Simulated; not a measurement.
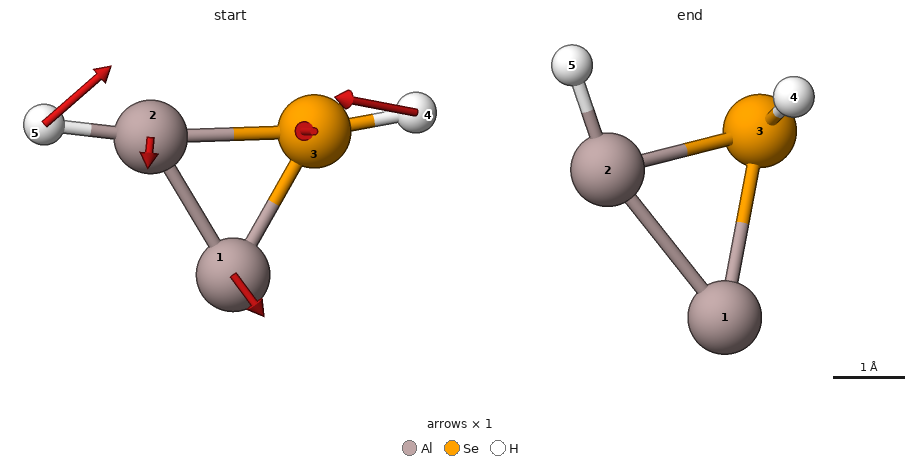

The structure of Al2H2Se before (left) and after (right) a relaxation, at one scale. The red arrows give the displacements, at their true length.

A ball-and-stick model, seen at a tilt.

The calculation used RKS PBE-D4/def2-SVP.

The input:
```yaml
crystal:
  periodic: [false, false, false]
  atoms:
    - {symbol: Al, position_ang: [-0.295857, 1.596740, -0.536500]}
    - {symbol: Al, position_ang: [1.109594, 0.056383, 0.553425]}
    - {symbol: Se, position_ang: [-1.001547, -0.640116, -0.357354]}
    - {symbol: H, position_ang: [-2.276105, -1.279253, -0.854451]}
    - {symbol: H, position_ang: [2.523855, 0.296309, 1.218262]}
basis:
  gaussian: {orbitals: def2-SVP}
hamiltonian: {xc: pbe, dispersion: d4}
relax: {f_tol: 0.03, max_steps: 250}
```

Run as
```bash
dft run in.yaml --threads 2 --pin off --events-out ev --progress --plain --max-ram 4352MiB
```

Q: What changed between the two?

A: H4 moves most after the best rigid fit: 1.47 Å. Largest moves by element: H 1.47 Å, Se 0.80 Å, Al 0.77 Å. Among the contacts that change: Al1–Se3 2.352 → 2.798 Å, Al1–Al2 2.353 → 2.764 Å, Al2–Se3 2.402 → 2.606 Å, Al2–H5 1.581 → 1.632 Å. Among the angles between lasting bonds that change: Al2–Se3–H4 171.6° → 83.6°, Se3–Al2–H5 171.7° → 101.5°, Al1–Al2–H5 129.0° → 160.9°. Among other motions, torsion angles change about Al1–Al2 by about 145°, Al1–Se3 by about 100°. Over 23 accepted moves (24 points after the start) the energy falls by 1.454 eV. The largest force component goes from 2.6 to 0.022 eV/Å. The line search rejected the trial step at point 15 of the run, counted from 0. The forces were under the threshold at step 7 (counted from 0), but the run went on from there. Cost: 27 s on 2 threads of Arm Neoverse V2 (shared host).
